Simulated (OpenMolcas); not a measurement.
# Run report: AlPH$_{6}$, energy and gradient calculation (part 2 of 3)

AlPH$_{6}$; HF/3-21G, RHF (OpenMolcas 26.06). The geometry comes from this level: GFN2-xTB.

Geometry of the input (Å):
```
Al -0.4949  0.1767  -1.3831
P  0.3543  -0.1313  0.9808
H  0.4799  -0.8548  -2.0494
H  -1.9713  -0.2569  -1.0780
H  -0.1595  1.7064  -1.4713
H  0.8788  0.9234  1.7045
H  1.3849  -0.9980  1.2968
H  -0.4723  -0.5655  1.9997
```

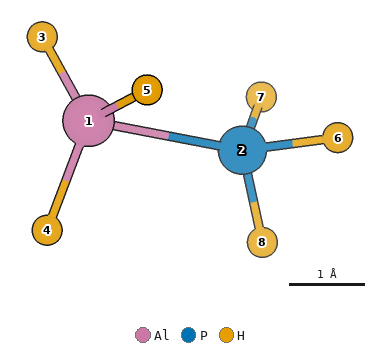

**Figure 1.** The input geometry (ball-and-stick view, seen at a tilt; atoms are numbered from 1 in the order of the input). Sticks mark near contacts.

## Output, continued
```
        1 AL1    1s        -0.0000    0.9885    0.0000   -0.0000    0.0000   -0.0000   -0.2841    0.0011   -0.0000   -0.0000
        2 AL1    1s         0.0001    0.0442   -0.0011   -0.0000    0.0000    0.0001    1.0106   -0.0040    0.0000    0.0000
        3 AL1    1s         0.0004   -0.0107   -0.0037   -0.0000    0.0000   -0.0005    0.0901    0.0013   -0.0000    0.0000
        4 AL1    1s        -0.0033    0.0003    0.0278   -0.0001    0.0003   -0.0159   -0.0259    0.0063    0.0001    0.0000
        5 AL1    2px       -0.0000    0.0000   -0.0000   -0.0000    0.0000   -0.0001    0.0010    0.3261   -0.4960    0.7775
        6 AL1    2px       -0.0000   -0.0001    0.0004    0.0003   -0.0001   -0.0005    0.0008    0.0299   -0.0451    0.0707
        7 AL1    2px       -0.0006   -0.0005    0.0047    0.0054   -0.0023   -0.0033    0.0004   -0.0096    0.0123   -0.0193
        8 AL1    2py        0.0000   -0.0000   -0.0000   -0.0000   -0.0000    0.0000   -0.0004   -0.1162    0.7960    0.5565
        9 AL1    2py        0.0000    0.0000   -0.0001    0.0001    0.0003    0.0002   -0.0003   -0.0106    0.0724    0.0506
       10 AL1    2py        0.0002    0.0002   -0.0017    0.0027    0.0056    0.0013   -0.0001    0.0035   -0.0198   -0.0139
       11 AL1    2pz       -0.0000    0.0001   -0.0000    0.0000   -0.0000   -0.0003    0.0027    0.9147    0.2779   -0.2065
       12 AL1    2pz       -0.0001   -0.0003    0.0012   -0.0001    0.0002   -0.0014    0.0023    0.0840    0.0253   -0.0188
       13 AL1    2pz       -0.0016   -0.0013    0.0130   -0.0017    0.0018   -0.0090    0.0011   -0.0268   -0.0068    0.0051
       14 P2     1s         0.9870   -0.0000   -0.2955    0.0000   -0.0000    0.0028    0.0000   -0.0000    0.0000    0.0000
       15 P2     1s         0.0487   -0.0001    0.9973   -0.0001    0.0002   -0.0102    0.0003    0.0007    0.0000    0.0000
       16 P2     1s        -0.0166   -0.0018    0.1391   -0.0000    0.0001   -0.0015    0.0036    0.0042    0.0001    0.0000
       17 P2     1s         0.0131    0.0039   -0.1076   -0.0001   -0.0000   -0.0037   -0.0058   -0.0108   -0.0003   -0.0000
       18 P2     2px        0.0000    0.0000    0.0029    0.8453   -0.3687    0.3089   -0.0001   -0.0002    0.0000   -0.0000
       19 P2     2px        0.0001    0.0001    0.0001    0.0776   -0.0339    0.0291   -0.0002    0.0008   -0.0002    0.0002
       20 P2     2px       -0.0000   -0.0007   -0.0016   -0.0297    0.0131   -0.0151    0.0022    0.0020    0.0016   -0.0025
       21 P2     2py       -0.0000   -0.0000   -0.0010    0.4168    0.8733   -0.0983    0.0000    0.0001   -0.0000   -0.0000
       22 P2     2py       -0.0000   -0.0000   -0.0000    0.0383    0.0802   -0.0093    0.0001   -0.0003    0.0002    0.0002
       23 P2     2py        0.0000    0.0003    0.0004   -0.0146   -0.0306    0.0050   -0.0009   -0.0009   -0.0025   -0.0017
       24 P2     2pz        0.0001    0.0000    0.0083   -0.2401    0.2178    0.9168   -0.0004   -0.0007   -0.0000    0.0000
       25 P2     2pz        0.0002    0.0003    0.0005   -0.0220    0.0199    0.0862   -0.0007    0.0022    0.0001   -0.0001
       26 P2     2pz       -0.0001   -0.0018   -0.0049    0.0083   -0.0073   -0.0438    0.0058    0.0051   -0.0009    0.0006
       27 H3     1s        -0.0000    0.0008    0.0007    0.0000   -0.0000    0.0002   -0.0031    0.0007    0.0044   -0.0009
       28 H3     1s         0.0007    0.0011   -0.0063   -0.0007    0.0018    0.0017   -0.0023   -0.0016    0.0050   -0.0011
       29 H4     1s        -0.0000    0.0008    0.0007   -0.0000   -0.0000    0.0002   -0.0031    0.0007   -0.0014    0.0043
       30 H4     1s         0.0007    0.0011   -0.0063    0.0019   -0.0003    0.0016   -0.0023   -0.0017   -0.0016    0.0048
       31 H5     1s        -0.0000    0.0008    0.0007    0.0000   -0.0000    0.0002   -0.0031    0.0007   -0.0030   -0.0033
       32 H5     1s         0.0007    0.0011   -0.0063   -0.0011   -0.0015    0.0016   -0.0023   -0.0017   -0.0035   -0.0037
       33 H6     1s         0.0009    0.0000   -0.0046   -0.0040   -0.0049   -0.0042   -0.0004   -0.0008   -0.0005   -0.0006
       34 H6     1s        -0.0021   -0.0003    0.0198    0.0067    0.0083    0.0115    0.0009    0.0043    0.0030    0.0032
       35 H7     1s         0.0009    0.0000   -0.0046   -0.0024    0.0060   -0.0041   -0.0004   -0.0008    0.0008   -0.0002
       36 H7     1s        -0.0021   -0.0003    0.0197    0.0042   -0.0102    0.0113    0.0007    0.0038   -0.0041    0.0010
       37 H8     1s         0.0009    0.0000   -0.0046    0.0063   -0.0008   -0.0042   -0.0004   -0.0008   -0.0002    0.0008
       38 H8     1s        -0.0021   -0.0003    0.0198   -0.0106    0.0013    0.0115    0.0009    0.0042    0.0014   -0.0041

          Orbital           11        12        13        14        15        16        17        18        19        20
          Energy           -0.9403   -0.5853   -0.5781   -0.5773   -0.4395   -0.4010   -0.4007    0.1127    0.1343    0.1349
          Occ. No.          2.0000    2.0000    2.0000    2.0000    2.0000    2.0000    2.0000    0.0000    0.0000    0.0000

        1 AL1    1s         0.0044    0.0447    0.0012   -0.0027    0.0210    0.0001    0.0000    0.0018    0.0002   -0.0000
        2 AL1    1s        -0.0195   -0.2235   -0.0059    0.0135   -0.1092   -0.0003   -0.0000   -0.0219   -0.0001    0.0000
        3 AL1    1s         0.0396    0.3039    0.0081   -0.0183    0.1382    0.0003    0.0000   -0.0567    0.0075   -0.0011
        4 AL1    1s        -0.0421    0.1571    0.0045   -0.0103    0.2286    0.0010    0.0001    0.2777   -0.0174    0.0022
        5 AL1    2px       -0.0052   -0.0063   -0.0119    0.0043    0.0243    0.1131   -0.0886   -0.0377    0.0053   -0.0112
        6 AL1    2px        0.0083    0.0095    0.0199   -0.0072   -0.0384   -0.2058    0.1611    0.0574   -0.0195    0.0417
        7 AL1    2px       -0.0103   -0.0022   -0.0019    0.0007    0.0108   -0.0738    0.0579    0.4233   -0.1790    0.3513
        8 AL1    2py        0.0019    0.0018   -0.0048   -0.0124   -0.0087   -0.0881   -0.1232    0.0139   -0.0115   -0.0064
        9 AL1    2py       -0.0031   -0.0027    0.0080    0.0206    0.0137    0.1602    0.2241   -0.0210    0.0427    0.0238
       10 AL1    2py        0.0036    0.0007   -0.0007   -0.0019   -0.0039    0.0575    0.0805   -0.1538    0.3613    0.1965
       11 AL1    2pz       -0.0145   -0.0195    0.0032   -0.0021    0.0684   -0.0526    0.0156   -0.1037   -0.0038    0.0034
       12 AL1    2pz        0.0232    0.0296   -0.0053    0.0036   -0.1083    0.0958   -0.0284    0.1584    0.0154   -0.0125
       13 AL1    2pz       -0.0288   -0.0065    0.0005   -0.0003    0.0301    0.0346   -0.0102    1.1739    0.0929   -0.0995
       14 P2     1s         0.0636    0.0077    0.0002   -0.0005   -0.0244   -0.0001   -0.0000   -0.0235    0.0003   -0.0000
       15 P2     1s        -0.3432   -0.0434   -0.0010    0.0028    0.1382    0.0009    0.0001    0.1426   -0.0019    0.0003
       16 P2     1s         0.3786    0.0475    0.0010   -0.0032   -0.1415   -0.0008   -0.0002   -0.1025    0.0008   -0.0001
       17 P2     1s         0.4999    0.1079    0.0025   -0.0065   -0.3904   -0.0028   -0.0003   -1.0276    0.0178   -0.0032
       18 P2     2px       -0.0163    0.0471   -0.1714    0.0574   -0.0590   -0.0099    0.0076   -0.0048    0.0493   -0.0977
       19 P2     2px        0.0318   -0.0933    0.3413   -0.1142    0.1162    0.0224   -0.0172   -0.0028   -0.0926    0.1836
       20 P2     2px        0.0106   -0.0746    0.1684   -0.0552    0.1442   -0.0113    0.0094    0.1211   -0.4664    0.9246
       21 P2     2py        0.0055   -0.0223   -0.0708   -0.1778    0.0203    0.0076    0.0107    0.0008   -0.1009   -0.0559
       22 P2     2py       -0.0107    0.0442    0.1409    0.3540   -0.0399   -0.0172   -0.0242    0.0027    0.1896    0.1051
       23 P2     2py       -0.0032    0.0320    0.0701    0.1757   -0.0499    0.0089    0.0124   -0.0362    0.9507    0.5302
       24 P2     2pz       -0.0464    0.1066    0.0550   -0.0492   -0.1683    0.0037   -0.0015   -0.0160   -0.0294    0.0277
       25 P2     2pz        0.0905   -0.2111   -0.1095    0.0979    0.3312   -0.0084    0.0033   -0.0034    0.0558   -0.0521
       26 P2     2pz        0.0307   -0.1842   -0.0563    0.0535    0.4089    0.0069   -0.0014    0.3575    0.2723   -0.2618
       27 H3     1s         0.0039    0.1091    0.0087   -0.0187    0.0953   -0.2295   -0.0296    0.0280    0.0506   -0.0167
       28 H3     1s         0.0119    0.1473    0.0151   -0.0322    0.1521   -0.4261   -0.0550    0.0964    0.3989   -0.1331
       29 H4     1s         0.0040    0.1104   -0.0103   -0.0058    0.0937    0.1410   -0.1842    0.0275   -0.0119    0.0525
       30 H4     1s         0.0121    0.1497   -0.0217   -0.0073    0.1494    0.2617   -0.3426    0.0918   -0.0861    0.4127
       31 H5     1s         0.0040    0.1105    0.0106    0.0043    0.0937    0.0897    0.2140    0.0273   -0.0404   -0.0357
       32 H5     1s         0.0121    0.1498    0.0187    0.0123    0.1494    0.1663    0.3977    0.0901   -0.3132   -0.2799
       33 H6     1s         0.1283   -0.0433    0.1403    0.2136    0.0680   -0.0132   -0.0314    0.0124   -0.1054   -0.0925
       34 H6     1s         0.0461   -0.0378    0.1890    0.2860    0.0735   -0.0283   -0.0674    0.1493   -0.8006   -0.7056
       35 H7     1s         0.1281   -0.0685    0.1103   -0.2242    0.0680    0.0338    0.0041    0.0156    0.1331   -0.0445
       36 H7     1s         0.0463   -0.0707    0.1488   -0.3030    0.0727    0.0732    0.0086    0.1683    1.0054   -0.3376
       37 H8     1s         0.1284   -0.0446   -0.2545    0.0201    0.0684   -0.0201    0.0273    0.0133   -0.0277    0.1374
       38 H8     1s         0.0462   -0.0394   -0.3413    0.0257    0.0740   -0.0432    0.0587    0.1544   -0.2135    1.0462

          Orbital           21        22        23        24        25        26        27        28        29        30
          Energy            0.2153    0.2163    0.2477    0.3171    0.3389    0.4031    0.4214    0.4218    0.5803    0.5809
          Occ. No.          0.0000    0.0000    0.0000    0.0000    0.0000    0.0000    0.0000    0.0000    0.0000    0.0000

        1 AL1    1s         0.0001    0.0003   -0.0032    0.0613   -0.0282   -0.0152    0.0001    0.0001    0.0000    0.0000
        2 AL1    1s        -0.0004   -0.0006    0.0879   -0.1409    0.1744    0.0804   -0.0002   -0.0002   -0.0003   -0.0001
        3 AL1    1s         0.0032    0.0106    0.4255    1.7527   -0.1355   -0.1552    0.0014    0.0016   -0.0017   -0.0001
        4 AL1    1s        -0.0025   -0.0139   -1.6579   -1.7866   -2.0930   -0.6900    0.0005    0.0011    0.0017    0.0020
        5 AL1    2px       -0.0038    0.0050   -0.0009   -0.0115    0.0424   -0.1051   -0.1874    0.2346    0.0009   -0.0010
        6 AL1    2px        0.0444   -0.0578    0.0190    0.0466   -0.1710    0.4603    0.8573   -1.0738   -0.0043    0.0049
        7 AL1    2px       -0.9296    1.2236   -0.0072   -0.1582   -0.1103   -0.4289   -0.2425    0.2966   -0.3034    0.2342
        8 AL1    2py       -0.0052   -0.0040   -0.0001    0.0048   -0.0160    0.0399   -0.2567   -0.1857    0.0005    0.0013
        9 AL1    2py        0.0623    0.0443   -0.0055   -0.0197    0.0646   -0.1749    1.1746    0.8500   -0.0019   -0.0062
       10 AL1    2py       -1.3317   -0.9224    0.0030    0.0620    0.0317    0.1602   -0.3316   -0.2355   -0.2560   -0.3106
       11 AL1    2pz        0.0002   -0.0040   -0.0031   -0.0308    0.1159   -0.2857    0.0331   -0.1122   -0.0004    0.0017
       12 AL1    2pz       -0.0059    0.0329    0.0546    0.1242   -0.4669    1.2504   -0.1513    0.5139    0.0009   -0.0077
       13 AL1    2pz        0.1557   -0.5767   -0.0032   -0.4308   -0.3354   -1.1764    0.0420   -0.1458    0.0759   -0.1228
       14 P2     1s        -0.0000    0.0002    0.0398   -0.0117   -0.0047   -0.0101   -0.0001   -0.0003    0.0001    0.0000
       15 P2     1s        -0.0001   -0.0017   -0.2332    0.0610    0.0432    0.0505    0.0005    0.0013   -0.0002   -0.0004
       16 P2     1s        -0.0007   -0.0008    0.3008   -0.1503    0.0757   -0.1485   -0.0024   -0.0059    0.0057   -0.0033
       17 P2     1s         0.0047    0.0260    1.7207   -0.0308   -1.0670    0.2712    0.0020    0.0055   -0.0119    0.0097
       18 P2     2px       -0.0437    0.0583   -0.0307    0.0008    0.0376    0.0051    0.0085   -0.0117    0.2492   -0.1901
       19 P2     2px        0.0820   -0.1096    0.0825    0.0002   -0.0672   -0.0265   -0.0146    0.0207   -0.9478    0.7233
       20 P2     2px        0.4897   -0.6507    0.2203   -0.1797   -0.5931   -0.0458   -0.0806    0.1048    1.0200   -0.7807
       21 P2     2py       -0.0629   -0.0435    0.0112    0.0006   -0.0133   -0.0008    0.0117    0.0092    0.2120    0.2542
       22 P2     2py        0.1181    0.0820   -0.0300   -0.0020    0.0235    0.0067   -0.0199   -0.0165   -0.8062   -0.9668
       23 P2     2py        0.7030    0.4842   -0.0754    0.0560    0.2109    0.0113   -0.1115   -0.0805    0.8671    1.0418
       24 P2     2pz        0.0075   -0.0272   -0.0836    0.0043    0.1045    0.0169   -0.0013    0.0057   -0.0636    0.1016
       25 P2     2pz       -0.0140    0.0517    0.2256   -0.0037   -0.1866   -0.0817    0.0016   -0.0118    0.2422   -0.3864
       26 P2     2pz       -0.0855    0.2978    0.6083   -0.5230   -1.6506   -0.1422    0.0166   -0.0407   -0.2641    0.4189
       27 H3     1s        -0.0077   -0.0524    0.0610   -0.0212    0.0723    0.0283   -0.0004   -0.0029   -0.0012    0.0077
       28 H3     1s        -0.1321   -0.9088    0.5798   -0.0402    0.7384    0.3339    0.0876    0.7291    0.0197   -0.1533
       29 H4     1s        -0.0418    0.0319    0.0607   -0.0212    0.0723    0.0283   -0.0025    0.0017    0.0077   -0.0035
       30 H4     1s        -0.7207    0.5688    0.5718   -0.0399    0.7471    0.3399    0.5820   -0.4425   -0.1365    0.0592
       31 H5     1s         0.0488    0.0193    0.0606   -0.0212    0.0724    0.0283    0.0027    0.0010   -0.0071   -0.0054
       32 H5     1s         0.8511    0.3422    0.5727   -0.0402    0.7488    0.3405   -0.6719   -0.2885    0.1152    0.0904
       33 H6     1s        -0.0336   -0.0133   -0.0166    0.0393    0.0293    0.0320    0.0307    0.0130   -0.1394   -0.1103
       34 H6     1s        -0.5733   -0.2423   -0.9271    0.3569    1.0493    0.1932    0.1196    0.0521    0.0018   -0.0053
       35 H7     1s         0.0054    0.0357   -0.0177    0.0373    0.0287    0.0317   -0.0040   -0.0327   -0.0236    0.1750
       36 H7     1s         0.0816    0.6062   -0.9379    0.3412    1.0637    0.1778   -0.0144   -0.1312    0.0020    0.0017
       37 H8     1s         0.0288   -0.0224   -0.0167    0.0391    0.0293    0.0320   -0.0269    0.0198    0.1653   -0.0688
       38 H8     1s         0.4874   -0.3931   -0.9263    0.3532    1.0503    0.1901   -0.1047    0.0790    0.0059   -0.0057

          Orbital           31
          Energy            0.6122
          Occ. No.          0.0000

        1 AL1    1s        -0.0007
        2 AL1    1s        -0.0260
        3 AL1    1s        -0.2529
        4 AL1    1s        -0.1467
        5 AL1    2px       -0.0097
        6 AL1    2px       -0.0310
        7 AL1    2px       -0.0574
        8 AL1    2py        0.0030
        9 AL1    2py        0.0141
       10 AL1    2py        0.0226
       11 AL1    2pz       -0.0280
       12 AL1    2pz       -0.0810
       13 AL1    2pz       -0.1698
       14 P2     1s         0.0091
       15 P2     1s         0.0239
       16 P2     1s         0.7438
       17 P2     1s        -2.0860
       18 P2     2px       -0.0995
       19 P2     2px        0.4063
       20 P2     2px       -0.7701
       21 P2     2py        0.0347
       22 P2     2py       -0.1415
       23 P2     2py        0.2655
       24 P2     2pz       -0.2718
       25 P2     2pz        1.1115
       26 P2     2pz       -2.1290
       27 H3     1s        -0.0397
       28 H3     1s         0.0025
       29 H4     1s        -0.0393
       30 H4     1s         0.0009
       31 H5     1s        -0.0389
       32 H5     1s        -0.0022
       33 H6     1s         0.1648
       34 H6     1s         0.8322
       35 H7     1s         0.1677
       36 H7     1s         0.8348
       37 H8     1s         0.1640
       38 H8     1s         0.8300
--

++    Molecular charges:
      ------------------

      Mulliken charges per centre and basis function type
      ---------------------------------------------------

                AL1     P2      H3      H4      H5      H6      H7      H8
      1s       4.9346  5.7459  1.2852  1.2857  1.2858  0.9726  0.9727  0.9726
      2px      2.5352  2.9565  0.0000  0.0000  0.0000  0.0000  0.0000  0.0000
      2pz      2.1425  3.4257  0.0000  0.0000  0.0000  0.0000  0.0000  0.0000
      2py      2.5864  2.8987  0.0000  0.0000  0.0000  0.0000  0.0000  0.0000
      Total   12.1987 15.0268  1.2852  1.2857  1.2858  0.9726  0.9727  0.9726

      N-E      0.8013 -0.0268 -0.2852 -0.2857 -0.2858  0.0274  0.0273  0.0274

      Total electronic charge=   34.000000

      Total            charge=   -0.000000
--

++    Molecular properties:
      ---------------------

      Charge (e):
                      =   -0.0000
      Dipole Moment (debye):
      Origin of the operator (angstrom)=   -0.0349    0.0102   -0.1021
                   X=  1.3909E+00               Y= -5.0973E-01               Z=  3.8615E+00           Total=  4.1359E+00
      Quadrupole Moment (debye*angstrom):
      Origin of the operator (angstrom)=   -0.0349    0.0102   -0.1021
                  XX= -3.3950E+01              XY= -2.0491E-01              XZ=  1.5996E+00              YY= -3.4454E+01
                  YZ= -5.9019E-01              ZZ= -3.0107E+01
      In traceless form (debye*angstrom)
                  XX= -1.6697E+00              XY= -3.0737E-01              XZ=  2.3995E+00              YY= -2.4256E+00
                  YZ= -8.8528E-01              ZZ=  4.0953E+00
--

--- Stop Module: scf /rc=_RC_ALL_IS_WELL_ ---

--- Start Module: alaska ---

                                              &ALASKA

                       available to each process: 1.9 GB of memory, 1 thread

                     Threshold for contributions to the gradient: 1.000E-07

                    ********************************************
                    * Symmetry Adapted Cartesian Displacements *
                    ********************************************

           Irreducible representation : a
           Basis function(s) of irrep: x, y, xy, Rz, z, xz, Ry, yz, Rx, I

 Basis Label        Type   Center Phase
   1   AL1          x         1     1
   2   AL1          y         1     1
   3   AL1          z         1     1
   4   P2           x         2     1
   5   P2           y         2     1
   6   P2           z         2     1
   7   H3           x         3     1
   8   H3           y         3     1
   9   H3           z         3     1
  10   H4           x         4     1
  11   H4           y         4     1
  12   H4           z         4     1
  13   H5           x         5     1
  14   H5           y         5     1
  15   H5           z         5     1
  16   H6           x         6     1
  17   H6           y         6     1
  18   H6           z         6     1
  19   H7           x         7     1
  20   H7           y         7     1
  21   H7           z         7     1
  22   H8           x         8     1
  23   H8           y         8     1
  24   H8           z         8     1

                     No automatic utilization of translational and rotational invariance of the energy is employed.

 Conventional ERI gradients!

 **************************************************
 *              Molecular gradients               *
 **************************************************
```

Run time: the OpenMolcas run behind this (8 atoms in its input) took 2 s of wall time on one thread of Arm Neoverse V1. The command was `pymolcas test.inp > test.log`. The host was shared, so the time is rough.
